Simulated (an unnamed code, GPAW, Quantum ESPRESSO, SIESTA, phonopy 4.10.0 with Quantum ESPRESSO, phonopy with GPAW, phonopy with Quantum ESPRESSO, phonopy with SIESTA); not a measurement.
**BiPb3 (Pm-3m): modes at Γ in several programs**

Aim: the zone-centre modes of BiPb3 (Pm-3m) from the forces on displaced atoms, in more than one program.

Method: DFT PBE, scalar-relativistic, plane waves, JTH PAW pseudopotentials (first level), in Quantum ESPRESSO 7.5.

The structure was built from a prototype and need not be the compound's stable phase.

**1. The starting structure**

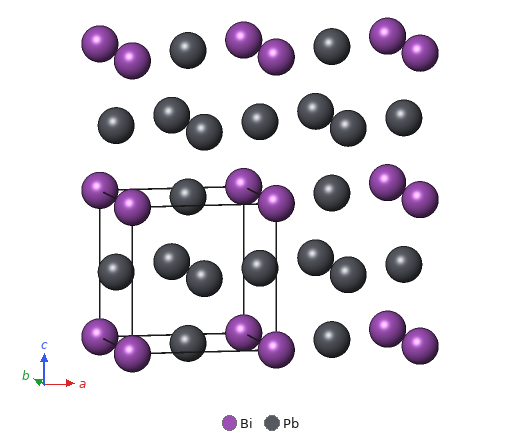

The starting structure, seen slightly off an axis (bismuth purple, lead dark grey). 2×1×2 cells are drawn. Some periodic images of atoms are drawn too.

**2. A first look**

A cheap run with smearing and empty bands tells whether the crystal has a gap, which sets the smearing width and the k meshes later on.

This step: DFT PBE, scalar-relativistic, plane waves, PAW; PAW set soft_1 (unnamed code).

The input, input.yaml:

```yaml
crystal:
  lattice:
    - [4.91923579, 0.0, 0.0]
    - [0.0, 4.91923579, 0.0]
    - [0.0, 0.0, 4.91923579]
  atoms:
    - { symbol: Bi, position: [0.0, 0.0, 0.0] }
    - { symbol: Pb, position: [0.0, 0.5, 0.5] }
    - { symbol: Pb, position: [0.5, 0.0, 0.5] }
    - { symbol: Pb, position: [0.5, 0.5, 0.0] }
kpoints:
  mp_grid: { grid: [4, 4, 4] }
hamiltonian:
  xc: pbe
  pseudopotentials: { kind: paw, paw: { folder: soft_1 } }
scf:
  occupations: { method: gaussian, width: 0.1 }
output:
  forces: true
  stress: true
  eigenvalues: true
```

On the command line:

```sh
$ dft run input.yaml --threads 4 --pin off --max-ram 9216MiB --backend cpu --events-out ev --progress --plain --runs-dir out
```

Numbers of over 12 decimals in the logs are rounded to 6 here.

The program printed:

```text
Engine: dft, aarch64-unknown-linux-gnu
Pseudopotentials: kind: paw
Pseudopotential: Bi, paw, valence charge 15, recommended cutoff 420 eV (normal), soft_1/Bi.paw
Pseudopotential: Pb, paw, valence charge 14, recommended cutoff 420 eV (normal), soft_1/Pb.paw
Functional definition: PBE
  parameter kappa = 0.804
  parameter beta = 0.066725
  exchange = pbe_x(kappa = kappa, mu = beta*pi^2/3)
  correlation = pbe_c(beta = beta)
Crystal: 4 atoms, lattice volume = 119.040 Å³
Basis set: ecut = 420 eV, 2325 PW (Γ), exchange–correlation on 72×72×72 points (8 copies of the dense FFT grid, shifted against one another)
Bands: 35, of which v1, the nominal top of the filled ones, is band 29 counted from 1 (28 counted from 0)
Symmetry: 48 space group operations
Space group: Pm-3m (ITA 221), of the structure as read, at distance tolerance 4.9e-5 Å
k-points: 10 of 64
[...]
Σ components = -48125.442132   (vs F -48125.442132, Δ=0.00e0)
--- Forces (eV/Å), atoms counted from 1 ---
  atom   1  Bi    -0.00000000    -0.00000000     0.00000000
  atom   2  Pb     0.00000000     0.00000000    -0.00000000
  atom   3  Pb    -0.00000000    -0.00000000    -0.00000000
  atom   4  Pb     0.00000000    -0.00000000    -0.00000000
  max |Σ_I F_I| component: 4.68e-29 eV/Å
--- Stress (GPa, compression-positive) ---
        4.412470      -0.000000       0.000000
        0.000000       4.412470       0.000000
        0.000000       0.000000       4.412470
  P = ⅓ Tr σ = 4.4125 GPa (44.125 kbar)
--- Band table (eV; the first three rows and the last of 10) ---
  k-point 0: bands = [... 25 lower, 8.0091, 8.0091, 13.0356, 13.0356, 13.0356, 13.7222, 13.7222, 13.7222, ... 2 higher]
  k-point 1: bands = [... 25 lower, 8.4993, 10.0923, 11.9174, 11.9174, 12.1050, 12.5119, 13.9130, 13.9130, ... 2 higher]
  k-point 2: bands = [... 25 lower, 9.6551, 10.1793, 10.1793, 11.3412, 11.7700, 13.5403, 13.6348, 15.0304, ... 2 higher]
  k-point 9: bands = [... 25 lower, 7.0201, 7.0201, 7.3440, 16.2002, 16.2002, 16.2002, 17.3237, 17.3237, ... 2 higher]
[key lines of the parts left out:]
SCF converged after 7 iterations
Free energy (F): -48125.442132 eV
Fermi energy:    11.973076 eV
```

Elapsed: 0.91 s, on 4 threads of Arm Neoverse V1, shared host; peak memory 0.4 GiB; 3.1 s of CPU time.

Worked out from the results:

```yaml
pressure: 4.412 GPa
volume_per_atom: 29.76 Å³
gap_on_the_k_mesh: 0 eV
```

No gap opens on this mesh, so smearing is kept; the start stands at 4.4 GPa.

**3. Relaxing the cell, Quantum ESPRESSO PBE**

A level has its own equilibrium cell, which is sought here; levels that aren't relaxed below take the first one's cell. Plane waves with JTH PAW potentials: the basis doesn't move with the atoms and converges with the cutoff.

This step: DFT PBE, scalar-relativistic, plane waves, JTH PAW pseudopotentials (Quantum ESPRESSO 7.5).

The input, relax.py:

```python
import os
import numpy as np
from ase.io import read, write
from ase.calculators.espresso import Espresso, EspressoProfile
from ase.constraints import FixSymmetry
from ase.optimize import BFGS
from ase.filters import FrechetCellFilter

def calculator(label):
    return Espresso(profile=EspressoProfile(command='mpirun -n 4 pw.x -nk 4', pseudo_dir=os.path.abspath('pseudo')), directory=label,
                    pseudopotentials={'Bi': 'Bi.upf', 'Pb': 'Pb.upf'}, kpts=(8, 8, 8),
                    input_data=dict(ecutwfc=54.0, ecutrho=270.0, occupations='smearing', smearing='fd', degauss=0.00735, conv_thr=1e-10,
                                    mixing_beta=0.7, electron_maxstep=200, tprnfor=True, tstress=True, disk_io='none'))

atoms = read('POSCAR')
atoms.set_constraint(FixSymmetry(atoms, symprec=1e-3))
atoms.calc = calculator('relax')
opt = BFGS(FrechetCellFilter(atoms), trajectory='relax.traj')
if not opt.run(fmax=0.002, steps=80):
    raise RuntimeError('relaxation not converged')
print('cell', atoms.cell.cellpar().round(4), 'volume per atom', round(atoms.get_volume() / len(atoms), 4))
```

The input, POSCAR:

```
Bi Pb
 1.0000000000000000
     4.9192357900000001    0.0000000000000000    0.0000000000000000
     0.0000000000000000    4.9192357900000001    0.0000000000000000
     0.0000000000000000    0.0000000000000000    4.9192357900000001
 Bi  Pb 
   1   3
Direct
  0.0000000000000000  0.0000000000000000  0.0000000000000000
  0.0000000000000000  0.5000000000000000  0.5000000000000000
  0.5000000000000000  0.0000000000000000  0.5000000000000000
  0.5000000000000000  0.5000000000000000  0.0000000000000000
```

On the command line:

```sh
$ python relax.py
```

The program printed:

```text
[clock times left out]
Step          Energy          fmax
BFGS:    0   -47865.292833        0.657780
BFGS:    1   -47865.312899        0.585052
BFGS:    2   -47865.404215        0.056731
BFGS:    3   -47865.406874        0.000234
cell [ 5.0351  5.0351  5.0351 90.     90.     90.    ] volume per atom 31.9124
```

The steps of the relaxation:

| step | energy less that of the first step (eV) | volume (Å³) |
| --- | --- | --- |
| 1 | 0.0000 | 119.04 |
| 2 | -0.0201 | 119.88 |
| 3 | -0.1114 | 126.87 |
| 4 | -0.1140 | 127.65 |

| conventional cell, symmetrised | before | after | change |
| --- | --- | --- | --- |
| a (Å) | 4.919 | 5.035 | +2.4 % |
| b (Å) | 4.919 | 5.035 | +2.4 % |
| c (Å) | 4.919 | 5.035 | +2.4 % |
| volume (Å³/atom) | 29.76 | 31.91 | +7.2 % |

Final coordinates:

```
Bi Pb
1.0
     5.03508    0.00000    0.00000
     0.00000    5.03508    0.00000
     0.00000    0.00000    5.03508
Bi Pb
1 3
Cartesian
  0.0000 0.0000 0.0000
  0.0000 2.5175 2.5175
  2.5175 0.0000 2.5175
  2.5175 2.5175 0.0000
```

Numbers from this step:

```yaml
volume_per_atom: 31.91 Å³
```

The cutoff is raised for this step, since the stress converges more slowly than the forces and a low one would shrink the cell.

**4. Displaced cells, Quantum ESPRESSO PBE (own cell)**

At the zone centre all cells move alike, so single atoms of the unit cell are moved, by 0.03 Å along the few directions that symmetry leaves unlike.

The input, forces.py:

```python
import os
import numpy as np
from ase.io import read, write
from ase.calculators.espresso import Espresso, EspressoProfile
from glob import glob

def calculator(label):
    return Espresso(profile=EspressoProfile(command='mpirun -n 4 pw.x -nk 4', pseudo_dir=os.path.abspath('pseudo')), directory=label,
                    pseudopotentials={'Bi': 'Bi.upf', 'Pb': 'Pb.upf'}, kpts=(8, 8, 8),
                    input_data=dict(ecutwfc=40.0, ecutrho=200.0, occupations='smearing', smearing='fd', degauss=0.00735, conv_thr=1e-10,
                                    mixing_beta=0.7, electron_maxstep=200, tprnfor=True, tstress=False, disk_io='none'))

forces = []
for name in sorted(glob('POSCAR-*')):
    atoms = read(name, format='vasp')
    atoms.calc = calculator(name.replace('POSCAR', 'disp'))
    forces.append(atoms.get_forces())
    print(name, 'energy', round(atoms.get_potential_energy(), 6), 'eV  largest force', round(float(abs(forces[-1]).max()), 5), 'eV/A', flush=True)
np.save('forces.npy', np.array(forces))
```

The input, POSCAR:

```
Bi Pb
 1.0000000000000000
     5.0350820999999986    0.0000000000000000    0.0000000000000000
     0.0000000000000000    5.0350820999999986    0.0000000000000000
     0.0000000000000000    0.0000000000000000    5.0350820999999986
 Bi  Pb 
   1   3
Direct
  0.0000000000000000  0.0000000000000000  0.0000000000000000
  0.0000000000000000  0.5000000000000000  0.5000000000000000
  0.5000000000000000  0.0000000000000000  0.5000000000000000
  0.5000000000000000  0.5000000000000000  0.0000000000000000
```

The input, displace.py:

```python
import phonopy
from phonopy.interface.calculator import read_crystal_structure, write_supercells_with_displacements

cell, info = read_crystal_structure('POSCAR', interface_mode='vasp')
ph = phonopy.Phonopy(cell, supercell_matrix=[1, 1, 1], primitive_matrix='P')
ph.generate_displacements(distance=0.03)
write_supercells_with_displacements('vasp', ph.supercell, ph.supercells_with_displacements)
ph.save('phonopy_disp.yaml')
print(len(ph.supercells_with_displacements), 'displaced supercells of', len(ph.supercell), 'atoms')
```

On the command line:

```sh
$ python displace.py
$ python forces.py
```

The program printed:

```text
POSCAR-001 energy -47865.320274 eV  largest force 0.02583 eV/A
POSCAR-002 energy -47865.320085 eV  largest force 0.02948 eV/A
```

Hardware: 4 MPI ranks.

The largest force components lie between 0.026 and 0.029 eV/Å. The forces are taken at 40 Ry, well under the cutoff of the relaxation, so they carry a larger basis error.

**5. Force constants by phonopy, Quantum ESPRESSO PBE (own cell)**

Forces over shifts give the constants, symmetry fills in the rest, and the drift of the forces is removed so that the acoustic modes vanish at Γ.

The input, phonons.py:

```python
import numpy as np
import phonopy

ph = phonopy.load('phonopy_disp.yaml', produce_fc=False, is_nac=False)
f = np.load('forces.npy')
ph.forces = f - f.mean(axis=1, keepdims=True)
ph.produce_force_constants()
ph.symmetrize_force_constants()
ph.run_qpoints([[0, 0, 0]])
print('THz', np.round(ph.qpoints.frequencies[0], 3))
ph.set_irreps([0, 0, 0], degeneracy_tolerance=0.05)
ph.show_irreps()
```

On the command line:

```sh
$ python phonons.py
```

The program printed:

```text
THz [-0.    -0.     0.     0.748  0.748  0.748  0.812  0.812  0.812  2.023
  2.023  2.023]

-------------------------------
  Irreducible representations
-------------------------------
q-point: [0. 0. 0.]
Point group: m-3m
Point group at q-point: m-3m

Original rotation matrices:

     1         2         3         4         5         6
 --------  --------  --------  --------  --------  --------
  1  0  0  -1  0  0   0 -1  0   0  1  0  -1  0  0   1  0  0
  0  1  0   0 -1  0   1  0  0  -1  0  0   0 -1  0   0  1  0
  0  0  1   0  0 -1   0  0  1   0  0 -1   0  0  1   0  0 -1

     7         8         9        10        11        12
 --------  --------  --------  --------  --------  --------
  0  1  0   0 -1  0   1  0  0  -1  0  0   0 -1  0   0  1  0
 -1  0  0   1  0  0   0 -1  0   0  1  0  -1  0  0   1  0  0
  0  0  1   0  0 -1   0  0 -1   0  0  1   0  0 -1   0  0  1

    13        14        15        16        17        18
 --------  --------  --------  --------  --------  --------
 -1  0  0   1  0  0   0  1  0   0 -1  0   0  0  1   0  0 -1
  0  1  0   0 -1  0   1  0  0  -1  0  0   1  0  0  -1  0  0
  0  0 -1   0  0  1   0  0 -1   0  0  1   0  1  0   0 -1  0

    19        20        21        22        23        24
 --------  --------  --------  --------  --------  --------
  0  0  1   0  0 -1   0  0  1   0  0 -1   0  0  1   0  0 -1
  0 -1  0   0  1  0  -1  0  0   1  0  0   0  1  0   0 -1  0
  1  0  0  -1  0  0   0 -1  0   0  1  0  -1  0  0   1  0  0

    25        26        27        28        29        30
 --------  --------  --------  --------  --------  --------
  0  0 -1   0  0  1   0  0 -1   0  0  1   0  0 -1   0  0  1
  1  0  0  -1  0  0   0 -1  0   0  1  0  -1  0  0   1  0  0
  0 -1  0   0  1  0  -1  0  0   1  0  0   0  1  0   0 -1  0

    31        32        33        34        35        36
 --------  --------  --------  --------  --------  --------
  0  0 -1   0  0  1   0  1  0   0 -1  0   1  0  0  -1  0  0
[...]
37        38        39        40        41        42
 --------  --------  --------  --------  --------  --------
[...]
43        44        45        46        47        48
 --------  --------  --------  --------  --------  --------
[...]
Transformation matrix:

 1.000  0.000  0.000
 0.000  1.000  0.000
 0.000  0.000  1.000

Rotation matrices after transformation matrix:

     E         i        C4        S4       C4^2       sgh
 --------  --------  --------  --------  --------  --------
[...]
C4        S4       C4^2       sgh       C2        sgd
 --------  --------  --------  --------  --------  --------
[...]
C4^2       sgh       C2        sgd       C3        S6
 --------  --------  --------  --------  --------  --------
[...]
C2        sgd       C3        S6        C4        S4
 --------  --------  --------  --------  --------  --------
[...]
C3        S6        C2        sgd       C3        S6
 --------  --------  --------  --------  --------  --------
[...]
C4        S4        C3        S6        C4        S4
 --------  --------  --------  --------  --------  --------
[...]
0  1  0   0 -1  0   0  0  1   0  0 -1   0  0  1   0  0 -1
  1  0  0  -1  0  0   1  0  0  -1  0  0   0 -1  0   0  1  0

    C3        S6        C2        sgd       C3        S6
 --------  --------  --------  --------  --------  --------
  0 -1  0   0  1  0  -1  0  0   1  0  0   0 -1  0   0  1  0
  0  0  1   0  0 -1   0  0  1   0  0 -1   0  0 -1   0  0  1
 -1  0  0   1  0  0   0  1  0   0 -1  0   1  0  0  -1  0  0

    C2        sgd       C3        S6        C4        S4
 --------  --------  --------  --------  --------  --------
 -1  0  0   1  0  0   0  1  0   0 -1  0   1  0  0  -1  0  0
  0  0 -1   0  0  1   0  0 -1   0  0  1   0  0 -1   0  0  1
  0 -1  0   0  1  0  -1  0  0   1  0  0   0  1  0   0 -1  0

Character table:

  1 (  -0.000): T1u
    ( 3,   0.0) ( 3, 180.0) ( 1,   0.0) ( 1, 180.0) ( 1, 180.0) ( 1,   0.0)
    ( 1,   0.0) ( 1, 180.0) ( 1, 180.0) ( 1,   0.0) ( 1, 180.0) ( 1,   0.0)
    ( 1, 180.0) ( 1,   0.0) ( 1, 180.0) ( 1,   0.0) ( 0,   0.0) ( 0,   0.0)
    ( 1, 180.0) ( 1,   0.0) ( 0,   0.0) ( 0,   0.0) ( 1,   0.0) ( 1, 180.0)
    ( 0,   0.0) ( 0,   0.0) ( 1, 180.0) ( 1,   0.0) ( 0,   0.0) ( 0,   0.0)
    ( 1,   0.0) ( 1, 180.0) ( 0,   0.0) ( 0,   0.0) ( 1,   0.0) ( 1, 180.0)
    ( 0,   0.0) ( 0,   0.0) ( 1, 180.0) ( 1,   0.0) ( 0,   0.0) ( 0,   0.0)
    ( 1, 180.0) ( 1,   0.0) ( 0,   0.0) ( 0,   0.0) ( 1,   0.0) ( 1, 180.0)

  4 (   0.748): T1u
    ( 3,   0.0) ( 3, 180.0) ( 1,   0.0) ( 1, 180.0) ( 1, 180.0) ( 1,   0.0)
    ( 1,   0.0) ( 1, 180.0) ( 1, 180.0) ( 1,   0.0) ( 1, 180.0) ( 1,   0.0)
    ( 1, 180.0) ( 1,   0.0) ( 1, 180.0) ( 1,   0.0) ( 0,   0.0) ( 0,   0.0)
    ( 1, 180.0) ( 1,   0.0) ( 0,   0.0) ( 0,   0.0) ( 1,   0.0) ( 1, 180.0)
    ( 0,   0.0) ( 0,   0.0) ( 1, 180.0) ( 1,   0.0) ( 0,   0.0) ( 0,   0.0)
    ( 1,   0.0) ( 1, 180.0) ( 0,   0.0) ( 0,   0.0) ( 1,   0.0) ( 1, 180.0)
    ( 0,   0.0) ( 0,   0.0) ( 1, 180.0) ( 1,   0.0) ( 0,   0.0) ( 0,   0.0)
    ( 1, 180.0) ( 1,   0.0) ( 0,   0.0) ( 0,   0.0) ( 1,   0.0) ( 1, 180.0)

  7 (   0.812): T2u
[...]
10 (   2.023): T1u
    ( 3,   0.0) ( 3, 180.0) ( 1,   0.0) ( 1, 180.0) ( 1, 180.0) ( 1,   0.0)
    ( 1,   0.0) ( 1, 180.0) ( 1, 180.0) ( 1,   0.0) ( 1, 180.0) ( 1,   0.0)
    ( 1, 180.0) ( 1,   0.0) ( 1, 180.0) ( 1,   0.0) ( 0,   0.0) ( 0,   0.0)
    ( 1, 180.0) ( 1,   0.0) ( 0,   0.0) ( 0,   0.0) ( 1,   0.0) ( 1, 180.0)
    ( 0,   0.0) ( 0,   0.0) ( 1, 180.0) ( 1,   0.0) ( 0,   0.0) ( 0,   0.0)
    ( 1,   0.0) ( 1, 180.0) ( 0,   0.0) ( 0,   0.0) ( 1,   0.0) ( 1, 180.0)
    ( 0,   0.0) ( 0,   0.0) ( 1, 180.0) ( 1,   0.0) ( 0,   0.0) ( 0,   0.0)
    ( 1, 180.0) ( 1,   0.0) ( 0,   0.0) ( 0,   0.0) ( 1,   0.0) ( 1, 180.0)
```

Worked out from the results:

* highest optical zone-centre mode (no LO-TO term): 67.48 cm⁻¹
* lowest optical zone-centre mode: 24.95 cm⁻¹

No LO-TO term; unit eigenvectors of the mass-weighted matrix. Modes at Γ, with each element's share of the kinetic energy:

| mode | frequency (cm⁻¹) | symmetry | Bi % | Pb % |
| --- | --- | --- | --- | --- |
| 1 | 0.0 | T1u | 25 | 75 |
| 2 | 0.0 | T1u | 25 | 75 |
| 3 | 0.0 | T1u | 25 | 75 |
| 4 | 24.9 | T1u | 59 | 41 |
| 5 | 24.9 | T1u | 59 | 41 |
| 6 | 24.9 | T1u | 59 | 41 |
| 7 | 27.1 | T2u | 0 | 100 |
| 8 | 27.1 | T2u | 0 | 100 |
| 9 | 27.1 | T2u | 0 | 100 |
| 10 | 67.5 | T1u | 16 | 84 |
| 11 | 67.5 | T1u | 16 | 84 |
| 12 | 67.5 | T1u | 16 | 84 |

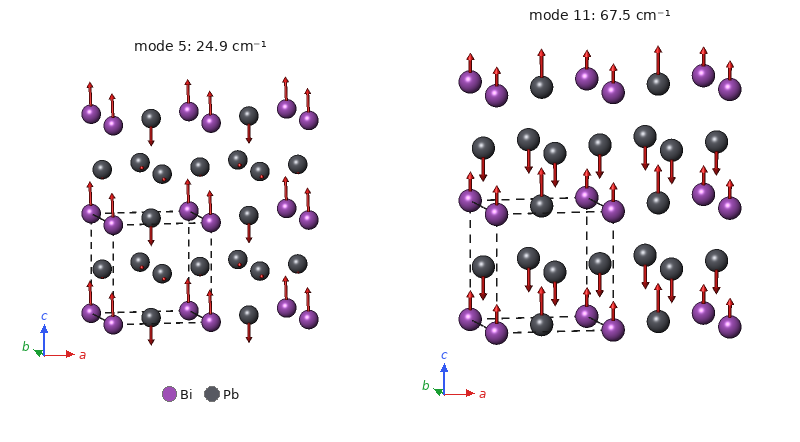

Displacement patterns of modes 5 and 11 at Γ; arrows are exaggerated. 2×1×2 cells are drawn. Some periodic images of atoms are drawn too.

The lowest optical mode at Γ lies at 25 cm⁻¹.

**6. Relaxing the cell, GPAW PBE**

A level has its own equilibrium cell, which is sought here; levels that aren't relaxed below take the first one's cell. Plane waves don't move with the atoms and converge with the cutoff; the PAW setups add fixed atomic parts.

This step: DFT PBE, scalar-relativistic, plane waves, GPAW PAW setups (GPAW 26.7.0).

The input, relax.py:

```python
import os
import numpy as np
from ase.io import read, write
from gpaw import GPAW, PW, FermiDirac
from ase.constraints import FixSymmetry
from ase.optimize import BFGS
from ase.filters import FrechetCellFilter

def calculator(label):
    return GPAW(mode=PW(650), xc='PBE', kpts={'size': (8, 8, 8), 'gamma': True}, occupations=FermiDirac(0.1),
                convergence={'forces': 1e-4, 'density': 1e-7}, maxiter=200, txt=label + '.txt')

atoms = read('POSCAR')
atoms.set_constraint(FixSymmetry(atoms, symprec=1e-3))
atoms.calc = calculator('relax')
opt = BFGS(FrechetCellFilter(atoms), trajectory='relax.traj')
if not opt.run(fmax=0.002, steps=80):
    raise RuntimeError('relaxation not converged')
print('cell', atoms.cell.cellpar().round(4), 'volume per atom', round(atoms.get_volume() / len(atoms), 4))
```

POSCAR is that of step 4.

On the command line:

```sh
$ mpirun -n 4 gpaw python relax.py
```

The program printed:

```text
[clock times left out]
Step          Energy          fmax
BFGS:    0      -16.117248        0.039064
BFGS:    1      -16.117313        0.035538
BFGS:    2      -16.117637        0.000311
cell [ 5.0429  5.0429  5.0429 90.     90.     90.    ] volume per atom 32.0607
cell [ 5.0429  5.0429  5.0429 90.     90.     90.    ] volume per atom 32.0607
cell [ 5.0429  5.0429  5.0429 90.     90.     90.    ] volume per atom 32.0607
cell [ 5.0429  5.0429  5.0429 90.     90.     90.    ] volume per atom 32.0607
```

Step by step:

| step | energy less that of the first step (eV) | volume (Å³) |
| --- | --- | --- |
| 1 | 0.0000 | 127.65 |
| 2 | -0.0001 | 127.70 |
| 3 | -0.0004 | 128.24 |

| conventional cell, symmetrised | before | after | change |
| --- | --- | --- | --- |
| a (Å) | 5.035 | 5.043 | +0.2 % |
| b (Å) | 5.035 | 5.043 | +0.2 % |
| c (Å) | 5.035 | 5.043 | +0.2 % |
| volume (Å³/atom) | 31.91 | 32.06 | +0.5 % |

The relaxed structure:

```xyz
4
Lattice="5.0429 0.0000 0.0000 0.0000 5.0429 0.0000 0.0000 0.0000 5.0429" Properties=species:S:1:pos:R:3 pbc="T T T"
Bi    0.0000    0.0000    0.0000
Pb    0.0000    2.5214    2.5214
Pb    2.5214    0.0000    2.5214
Pb    2.5214    2.5214    0.0000
```

Numbers from this step:

| Quantity | Value |
| --- | --- |
| volume per atom | 32.06 Å³ |

Its volume is 0.5 % above that of the first level. The cutoff is raised for this step, since the stress converges more slowly than the forces and a low one would shrink the cell.

(Part 1 of 2 ends here.)

[Host names and launcher messages were left out of these logs when they were recorded.]

[Logs are printed without paths, hosts, clocks, repeated set-up lines and the standing remarks that a program may print on its own settings, such as how far it seeks lower states.]

[Hosts, paths, dates, database ids (printed as entryN), source tags and the programs' standing remarks are cut or masked in the printed files.]
